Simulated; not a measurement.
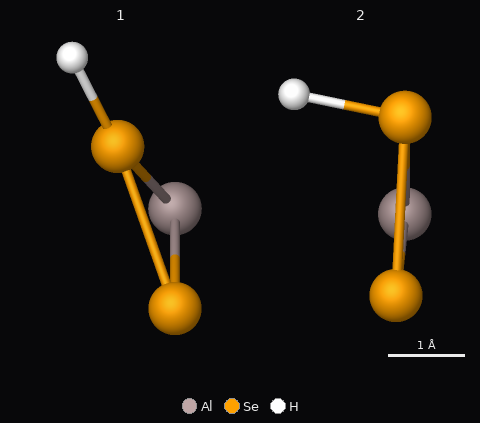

Two geometries of AlHSe₂, drawn at one scale. One is the start of a relaxation, the other its converged end. A ball-and-stick model, seen from a free direction.

Level of theory: RKS PBE-D4/def2-SVP. Settings: force threshold 0.03 eV/Å; at most 250 steps.

Question: Which one is relaxed?

Answer: Structure 2 is the relaxed one. The largest move after the best rigid fit is that of a Se atom, 0.85 Å. Largest moves by element: Se 0.85 Å, H 0.61 Å, Al 0.20 Å. Near-neighbour distances that change, for instance: Al–Se 2.274 → 2.837 Å, Se–Se 2.274 → 2.377 Å, H–Se 1.510 → 1.497 Å, Al–Se 2.486 → 2.474 Å. Among the angles between lasting bonds that change: Al–Se–H 146.9° → 96.4°, Se–Se–H 146.9° → 98.9°, Al–Se–Se 56.9° → 71.5°. Among other motions, torsion angles change about Se–Se by about 90°, Al–Se by about 85°. After 11 geometry steps the energy has fallen by 2.182 eV. Largest force component: 3.4 eV/Å at the start, 0.013 eV/Å at the end. Cost: 15 s on 2 threads of Intel Xeon Platinum 8488C, on a shared host.
